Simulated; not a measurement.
# C3H9InO (SMILES C[O][In]([CH3])[CH3]): what the fields show

Input

```
crystal:
  periodic: [false, false, false]
  atoms:
    - {symbol: C, position_ang: [-1.733228, 0.939028, 1.363983]}
    - {symbol: O, position_ang: [-0.694698, 0.010107, 1.366944]}
    - {symbol: In, position_ang: [0.502904, -0.361946, -0.197233]}
    - {symbol: C, position_ang: [-0.006088, 0.844250, -1.894942]}
    - {symbol: C, position_ang: [1.909209, -1.864236, 0.370168]}
    - {symbol: H, position_ang: [-1.574191, 1.703872, 2.137204]}
    - {symbol: H, position_ang: [-1.854402, 1.470498, 0.406146]}
    - {symbol: H, position_ang: [-2.693194, 0.450819, 1.583631]}
    - {symbol: H, position_ang: [0.634050, 0.622333, -2.748212]}
    - {symbol: H, position_ang: [-1.045971, 0.662354, -2.171387]}
    - {symbol: H, position_ang: [0.098241, 1.899157, -1.635537]}
    - {symbol: H, position_ang: [1.700392, -2.161133, 1.397535]}
    - {symbol: H, position_ang: [1.828586, -2.734507, -0.282639]}
    - {symbol: H, position_ang: [2.928371, -1.480588, 0.304330]}
basis:
  gaussian: {orbitals: def2-TZVPP}
hamiltonian: {xc: pbe0, dispersion: d4}
output: {orbitals: {seedname: orbitals}}
```

Launched as:

```sh
dft run in.yaml --threads 4 --pin off --events-out ev --progress --plain --max-ram 10444MiB
```

Geometry: PBE0-D4/def2-TZVP; core potentials replace the inner electrons of In.

Computed with RKS PBE0-D4/def2-TZVPP.

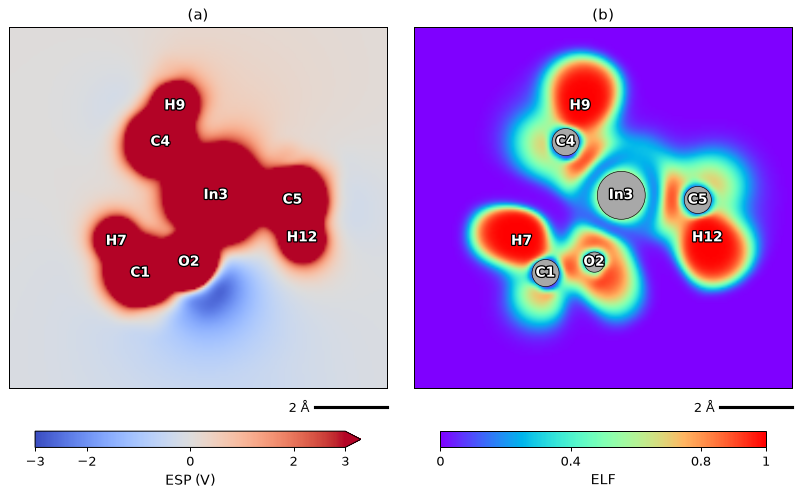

Figure 1. (a) electrostatic potential; (b) ELF on the plane of atoms In3, C4 and H9. Grey discs cover the atomic cores in the ELF map.

Q: Interpret the plot.

A:
- The plane passes through C, O, In and H nuclei.
- C–O (1.39 Å): the ELF peaks at about 0.90 between the atoms (a polar covalent bond).
- In–O (2.00 Å): the ELF peaks at about 0.85 in the valence shell of O, 0.6 Å from its nucleus, and drops to about 0.15 between the two atoms.
- C–In (2.13 Å): the ELF peaks at about 0.90 in the valence shell of C, 0.7 Å from its nucleus, and drops to about 0.20 between the two atoms.
- C–H (1.09 Å): the ELF climbs to about 1 towards the hydrogen, as it does in any bond to H; an ordinary covalent bond to hydrogen.
- The ELF also peaks beside O2, away from the bonds: lone-pair regions.
- In this plane, outside the dense part of the molecule, the potential is most negative (−2.7 V) near O2.

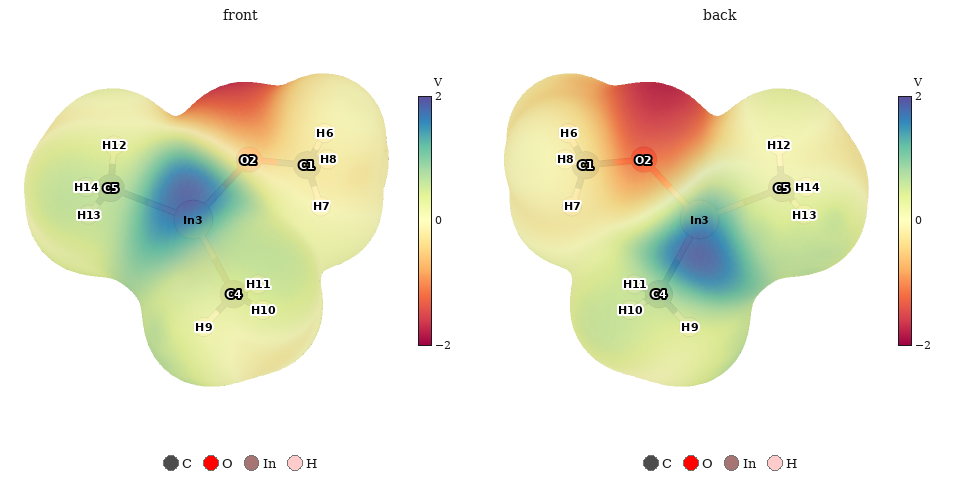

Figure 2. The electrostatic potential painted on the density surface at 0.001 e/bohr³, seen from the front and from behind; red is negative and blue positive.

Q: Where is the surface potential most negative and most positive?

A: The most negative region (about −1.7 V) lies over O2, the most positive (about +1.8 V) over In3. O2 is a likely acceptor of a hydrogen bond.

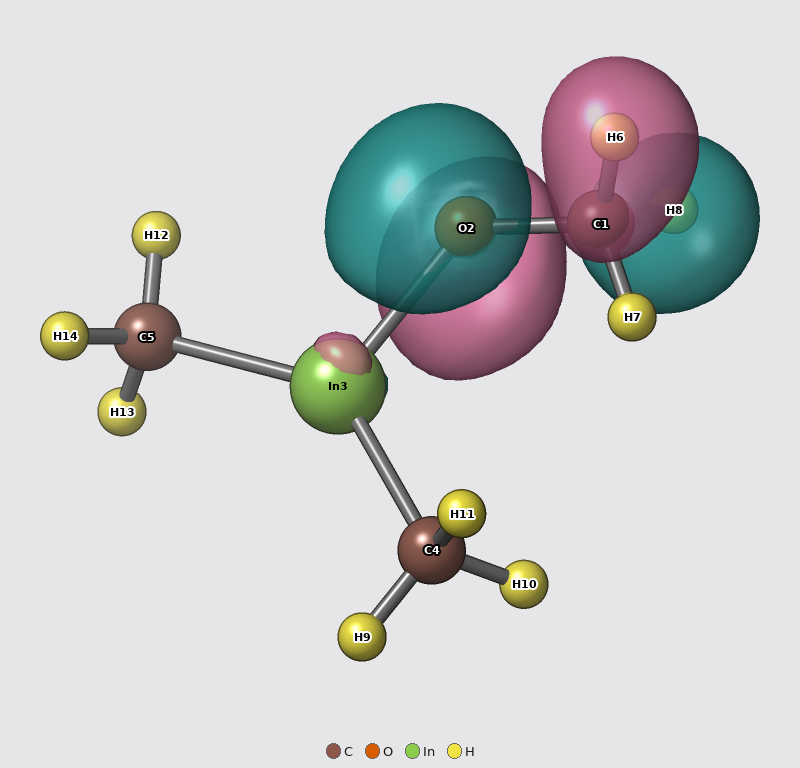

Figure 3. The HOMO at ±0.1 Å⁻³ᐟ² (teal and pink are the two phases), seen at a tilt.

Q: Describe this orbital and give its energy.

A: It lies mainly on O2 (about 65 %), C1 (about 15 %), In3 (about 10 %), H6 (about 5 %) and H8 (about 5 %). Its energy is −6.89 eV.

Timing: the PBE0-D4/def2-TZVPP single point behind this (14 atoms in its input) took 1.8 s (wall time) on 4 threads of AMD EPYC 9R45. The host was shared with other jobs. The program was a development build.
